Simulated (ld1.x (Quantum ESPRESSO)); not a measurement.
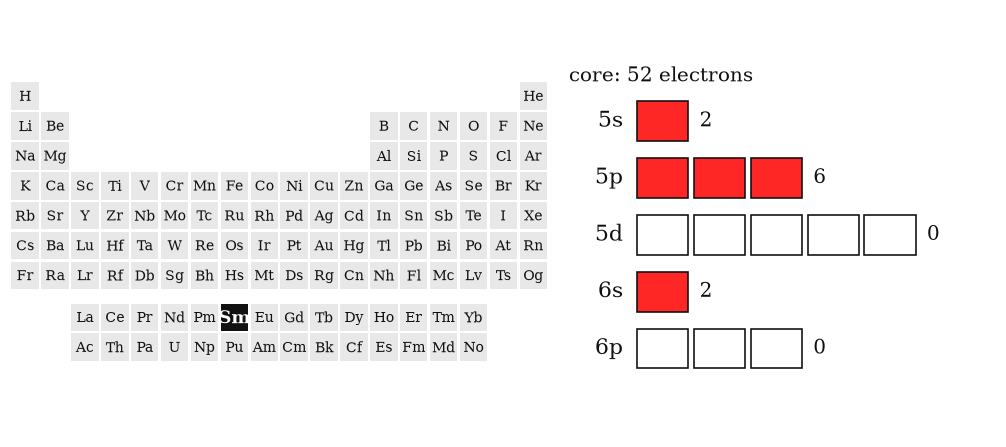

**Figure 1.** Left, the place of samarium in the periodic table; right, the valence shells of the reference configuration: a box for each of the 2l + 1 orbitals, shaded by the share of the shell that is filled, with the electron count at the right.

## Run report: Sm, pseudopotential generation (part 1 of 2)

- system: samarium (Sm, Z = 62), core [Kr] 4d10 4f6, reference valence 5s2 5p6 5d0 6s2 6p0, valence charge 10.
- method: PAW potential, LDA (PZ), fully relativistic, made with ld1.x (Quantum ESPRESSO) 7.5

### Input
```
 &input
   title='Sm', zed=62., rel=2, dft='PZ', iswitch=3,
   config='[Xe] 4f6 5d0 6s2 6p0', rel_dist='average',
   nld=5, rlderiv=3.60, eminld=-5.0, emaxld=5.0, deld=0.02
 /
 &inputp
   pseudotype=3, lpaw=.true., tm=.true., lloc=-2, rcloc=2.45,
   nlcc=.true., new_core_ps=.true.,
   which_augfun='PSQ', rmatch_augfun_nc=.true.,
   file_pseudopw='Sm.UPF', file_wfcaegen='ae.wfc', file_wfcncgen='nc.wfc', file_beta='beta', file_chi='chi', file_wfcusgen='us.wfc'
 /
6
5S  1  0   2.00   0.00  2.05  2.25  0.0
6S  2  0   2.00   0.00  2.05  2.25  0.0
5P  2  1   6.00   0.00  2.60  3.30  0.0
6P  3  1   0.00   0.00  2.60  3.30  0.0
5D  3  2   0.00   0.00  2.05  2.25  0.0
5D  3  2   0.00   4.05  2.05  2.25  0.0
 &test
   configts(1)='5s2 5p6 5d0 6s2 6p0'
 /
```

### Input of the test run
```
 &input
   title='Sm', zed=62., rel=2, dft='PZ', iswitch=2,
   config='[Xe] 4f6 5d0 6s2 6p0', rel_dist='average'
 /
 &test
   file_pseudo='Sm.UPF', nconf=8,
   configts(1)='5s2 5p6 5d0 6s2 6p0',
   configts(2)='5s2 5p6 5d0 6s1 6p0',
   configts(3)='5s2 5p6 5d0 6s0 6p0',
   configts(4)='5s2 5p6 5d0 6s1.5 6p0',
   configts(5)='5s2 5p6 5d0 6s0 6p1',
   configts(6)='5s2 5p6 5d0 6s1 6p1',
   configts(7)='5s2 5p6 5d0 6s0 6p2',
   configts(8)='5s2 5p6 5d1 6s0 6p0'
 /
```

Command:
```bash
ld1.x < Sm.in > Sm.out
```

### The program's output
```
     Program LD1 v.7.5
 classical turning point too close to mesh           4           3           3
 classical turning point too close to mesh           4           3          -4
     --------------------------- All-electron run ----------------------------

     Sm
     dirac relativistic calculation

     atomic number is 62.00
     dft =PZ   lsd =0 sic =0 latt =0  beta=0.20 tr2=1.0E-14
     Exchange-correlation= PZ
                           (   1   1   0   0   0   0   0)
     mesh =1259 r(mesh) =  99.27220 a.u. xmin = -7.00 dx = 0.01250
     1 Ry =  13.60569312 eV, c = 137.03599908

     n l j   nl                  e(Ry)          e(Ha)          e(eV)
     Spin orbit split results
     1 0 0.5 1S 1( 2.00)     -3424.2067     -1712.1033    -46588.7054
     2 0 0.5 2S 1( 2.00)      -559.3649      -279.6824     -7610.5471
     2 1 0.5 2P 1( 2.00)      -530.3934      -265.1967     -7216.3703
     2 1 1.5 2P 1( 4.00)      -486.1370      -243.0685     -6614.2310
     3 0 0.5 3S 1( 2.00)      -122.5151       -61.2575     -1666.9028
     3 1 0.5 3P 1( 2.00)      -110.0252       -55.0126     -1496.9692
     3 1 1.5 3P 1( 4.00)      -101.0681       -50.5340     -1375.1010
     4 0 0.5 4S 1( 2.00)       -24.3078       -12.1539      -330.7241
     4 1 0.5 4P 1( 2.00)       -19.5209        -9.7605      -265.5959
     4 1 1.5 4P 1( 4.00)       -17.5425        -8.7712      -238.6777
     3 2 1.5 3D 1( 4.00)       -79.3351       -39.6675     -1079.4084
     3 2 2.5 3D 1( 6.00)       -77.3877       -38.6938     -1052.9129
     5 0 0.5 5S 1( 2.00)        -3.1840        -1.5920       -43.3203
     5 1 0.5 5P 1( 2.00)        -1.8983        -0.9491       -25.8271
     5 1 1.5 5P 1( 4.00)        -1.6356        -0.8178       -22.2529
     4 2 1.5 4D 1( 4.00)        -9.6535        -4.8267      -131.3425
     4 2 2.5 4D 1( 6.00)        -9.3002        -4.6501      -126.5351
     4 3 2.5 4F 1( 2.57)        -0.2182        -0.1091        -2.9687
     4 3 3.5 4F 1( 3.43)        -0.1783        -0.0892        -2.4262
     5 2 1.5 5D 1( 0.00)        -0.1432        -0.0716        -1.9487
     5 2 2.5 5D 1( 0.00)        -0.1299        -0.0649        -1.7669
     6 0 0.5 6S 1( 2.00)        -0.2739        -0.1369        -3.7261
     6 1 0.5 6P 1( 0.00)        -0.1029        -0.0515        -1.4000
     6 1 1.5 6P 1( 0.00)        -0.0882        -0.0441        -1.1994
     Averaged results
     1 0     1S 1( 2.00)     -3424.2067     -1712.1033    -46588.7054
     2 0     2S 1( 2.00)      -559.3649      -279.6824     -7610.5471
     2 1     2P 1( 6.00)      -500.8892      -250.4446     -6814.9441
     3 0     3S 1( 2.00)      -122.5151       -61.2575     -1666.9028
     3 1     3P 1( 6.00)      -104.0538       -52.0269     -1415.7237
     4 0     4S 1( 2.00)       -24.3078       -12.1539      -330.7241
     4 1     4P 1( 6.00)       -18.2020        -9.1010      -247.6504
     3 2     3D 1(10.00)       -78.1666       -39.0833     -1063.5111
     5 0     5S 1( 2.00)        -3.1840        -1.5920       -43.3203
     5 1     5P 1( 6.00)        -1.7231        -0.8616       -23.4443
     4 2     4D 1(10.00)        -9.4415        -4.7207      -128.4581
     4 3     4F 1( 6.00)        -0.1954        -0.0977        -2.6587
     5 2     5D 1( 0.00)        -0.1352        -0.0676        -1.8396
     6 0     6S 1( 2.00)        -0.2739        -0.1369        -3.7261
     6 1     6P 1( 0.00)        -0.0931        -0.0465        -1.2663

     final scf error:  2.2E-15 reached in  36 iterations

     Etot =  -20854.563203 Ry,  -10427.281601 Ha, -283740.787151 eV

     Ekin =   22609.620726 Ry,   11304.810363 Ha,  307619.561222 eV
     Encl =  -51116.193141 Ry,  -25558.096571 Ha, -695471.237498 eV
     Eh   =    8110.156434 Ry,    4055.078217 Ha,  110344.299623 eV
     Exc  =    -458.147221 Ry,    -229.073611 Ha,   -6233.410497 eV

     normalization and overlap integrals

     s(1S/1S) =  1.000000  <r> =   0.0228  <r2> =    0.0007  r(max) =   0.0146
     s(2S/2S) =  1.000000  <r> =   0.0966  <r2> =    0.0111  r(max) =   0.0819
     s(2P/2P) =  1.000000  <r> =   0.0808  <r2> =    0.0081  r(max) =   0.0630
     s(2P/2P) =  1.000000  <r> =   0.0874  <r2> =    0.0093  r(max) =   0.0679
     s(3S/3S) =  1.000000  <r> =   0.2548  <r2> =    0.0743  r(max) =   0.2341
     s(3P/3P) =  1.000000  <r> =   0.2444  <r2> =    0.0695  r(max) =   0.2199
     s(3P/3P) =  1.000000  <r> =   0.2572  <r2> =    0.0767  r(max) =   0.2341
     s(4S/4S) =  1.000000  <r> =   0.5794  <r2> =    0.3793  r(max) =   0.5408
     s(4P/4P) =  1.000000  <r> =   0.5933  <r2> =    0.4010  r(max) =   0.5476
     s(4P/4P) =  1.000000  <r> =   0.6227  <r2> =    0.4413  r(max) =   0.5686
     s(3D/3D) =  1.000000  <r> =   0.2287  <r2> =    0.0616  r(max) =   0.1869
     s(3D/3D) =  1.000000  <r> =   0.2327  <r2> =    0.0637  r(max) =   0.1893
     s(5S/5S) =  1.000000  <r> =   1.4094  <r2> =    2.2384  r(max) =   1.2654
     s(5P/5P) =  1.000000  <r> =   1.5953  <r2> =    2.8984  r(max) =   1.3811
     s(5P/5P) =  1.000000  <r> =   1.6955  <r2> =    3.2780  r(max) =   1.4519
     s(4D/4D) =  1.000000  <r> =   0.6650  <r2> =    0.5138  r(max) =   0.5830
     s(4D/4D) =  1.000000  <r> =   0.6755  <r2> =    0.5300  r(max) =   0.5903
     s(4F/4F) =  1.000000  <r> =   1.0064  <r2> =    1.4252  r(max) =   0.6129
     s(4F/4F) =  1.000000  <r> =   1.0291  <r2> =    1.5098  r(max) =   0.6129
     s(5D/5D) =  1.000000  <r> =   3.2201  <r2> =   12.9826  r(max) =   2.1660
     s(5D/5D) =  1.000000  <r> =   3.3430  <r2> =   14.0192  r(max) =   2.2208
     s(6S/6S) =  1.000000  <r> =   4.2608  <r2> =   20.6408  r(max) =   3.6160
     s(6P/6P) =  1.000000  <r> =   5.7144  <r2> =   37.5140  r(max) =   4.7606
     s(6P/6P) =  1.000000  <r> =   6.0609  <r2> =   42.1816  r(max) =   5.0676

     ------------------------ End of All-electron run ------------------------

     --------------------- Generating PAW atomic setup --------------------

      Generating local potential from pseudized AE potential:
      Matching radius rcloc =   2.4500
      Enforcing V''(0)=0 (lloc=-2)

      Local pseudo, rcloc= 2.454 Estimated cut-off energy=     5.35 Ry

      Computing core charge for nlcc:

       r > 1.08 : true rho core
      Core charge pseudized with two Bessel functions
      Integrated core pseudo-charge :  22.88

     Fully relativistic calculation: |psi|^2

     Wfc 5S LC norm =  0.99975736 SC norm =  0.00024263 missing  0.00000001
     Speed at rcutus      0.469 a.u.,  v/c =  0.003426,  (v/c)^2 = -0.00001173

     Wfc 6S LC norm =  0.99997425 SC norm =  0.00002428 missing  0.00000147
     Speed at rcutus      0.366 a.u.,  v/c =  0.002668,  (v/c)^2 =  0.00000712

     Wfc 5P LC norm =  0.99981068 SC norm =  0.00018930 missing  0.00000002
     Speed at rcutus      0.172 a.u.,  v/c =  0.001254,  (v/c)^2 = -0.00000157

     Wfc 5P LC norm =  0.99983162 SC norm =  0.00016829 missing  0.00000009
     Speed at rcutus      0.188 a.u.,  v/c =  0.001375,  (v/c)^2 = -0.00000189

     Wfc 6P LC norm =  0.99998640 SC norm =  0.00001335 missing  0.00000025
     Speed at rcutus      0.281 a.u.,  v/c =  0.002052,  (v/c)^2 =  0.00000421

     Wfc 6P LC norm =  0.99998780 SC norm =  0.00001019 missing  0.00000201
     Speed at rcutus      0.249 a.u.,  v/c =  0.001815,  (v/c)^2 =  0.00000329

     Wfc 5D LC norm =  0.99994972 SC norm =  0.00005024 missing  0.00000004
     Speed at rcutus      0.711 a.u.,  v/c =  0.005190,  (v/c)^2 =  0.00002694

     Wfc 5D LC norm =  0.99995331 SC norm =  0.00004413 missing  0.00000256
     Speed at rcutus      0.699 a.u.,  v/c =  0.005102,  (v/c)^2 =  0.00002603
      Wfc-us  5S rcutus= 2.277  Estimated cut-off energy=    10.64 Ry
      Wfc-us  6S rcutus= 2.277  Estimated cut-off energy=    21.44 Ry
      Wfc-us  5P rcutus= 3.313  Estimated cut-off energy=     8.14 Ry
      Wfc-us  5P rcutus= 3.313  Estimated cut-off energy=     8.04 Ry
      Wfc-us  6P rcutus= 3.313  Estimated cut-off energy=    15.27 Ry
      Wfc-us  6P rcutus= 3.313  Estimated cut-off energy=    15.12 Ry
      Wfc-us  5D rcutus= 2.277  Estimated cut-off energy=    21.47 Ry
      Wfc-us  5D rcutus= 2.277  Estimated cut-off energy=    21.41 Ry
      Wfc-us  5D rcutus= 2.277  Estimated cut-off energy=    40.11 Ry
      Wfc-us  5D rcutus= 2.277  Estimated cut-off energy=    39.80 Ry

     Required augmentation: PSQ   radius:    3.300000

     Q pseudized with Bessel functions
     Expected ecutrho=     116.5784 due to l1=  2   l2=  2

     Estimated PAW energy = -506.029793 Ryd

     The PAW screened D coefficients
    -0.15136     0.26839     0.00000     0.00000     0.00000     0.00000
     0.00000     0.00000     0.00000     0.00000
     0.26839     0.01738     0.00000     0.00000     0.00000     0.00000
     0.00000     0.00000     0.00000     0.00000
     0.00000     0.00000    -1.58304     0.00000     0.10364     0.00000
     0.00000     0.00000     0.00000     0.00000
     0.00000     0.00000     0.00000    -1.23151     0.00000     0.11158
     0.00000     0.00000     0.00000     0.00000
     0.00000     0.00000     0.10364     0.00000    -0.37647     0.00000
     0.00000     0.00000     0.00000     0.00000
     0.00000     0.00000     0.00000     0.11158     0.00000    -0.24005
     0.00000     0.00000     0.00000     0.00000
     0.00000     0.00000     0.00000     0.00000     0.00000     0.00000
    -0.23814     0.00000    -0.41004     0.00000
     0.00000     0.00000     0.00000     0.00000     0.00000     0.00000
     0.00000    -0.20349     0.00000    -0.36833
     0.00000     0.00000     0.00000     0.00000     0.00000     0.00000
    -0.41004     0.00000    -1.56039     0.00000
     0.00000     0.00000     0.00000     0.00000     0.00000     0.00000
     0.00000    -0.36833     0.00000    -1.39352

     The PAW descreened D coefficients (US)
    -1.82970    -0.85631     0.00000     0.00000     0.00000     0.00000
     0.00000     0.00000     0.00000     0.00000
    -0.85631    -0.60792     0.00000     0.00000     0.00000     0.00000
     0.00000     0.00000     0.00000     0.00000
     0.00000     0.00000     0.72180     0.00000    -0.40423     0.00000
     0.00000     0.00000     0.00000     0.00000
     0.00000     0.00000     0.00000     0.68657     0.00000    -0.36217
     0.00000     0.00000     0.00000     0.00000
     0.00000     0.00000    -0.40423     0.00000    -2.09577     0.00000
     0.00000     0.00000     0.00000     0.00000
     0.00000     0.00000     0.00000    -0.36217     0.00000    -1.52215
     0.00000     0.00000     0.00000     0.00000
     0.00000     0.00000     0.00000     0.00000     0.00000     0.00000
    -0.20587     0.00000    -0.39802     0.00000
     0.00000     0.00000     0.00000     0.00000     0.00000     0.00000
     0.00000    -0.18048     0.00000    -0.20289
     0.00000     0.00000     0.00000     0.00000     0.00000     0.00000
    -0.39802     0.00000    -2.10704     0.00000
     0.00000     0.00000     0.00000     0.00000     0.00000     0.00000
     0.00000    -0.20289     0.00000    -1.87971

     ------------------- End of pseudopotential generation -------------------

 classical turning point too close to mesh           4           3           3
 classical turning point too close to mesh           4           3          -4
```

(Continued in part 2.) Outcome of the run: generated.

Timing: the run behind this took 1.7 s of wall time on one thread (processor not recorded).
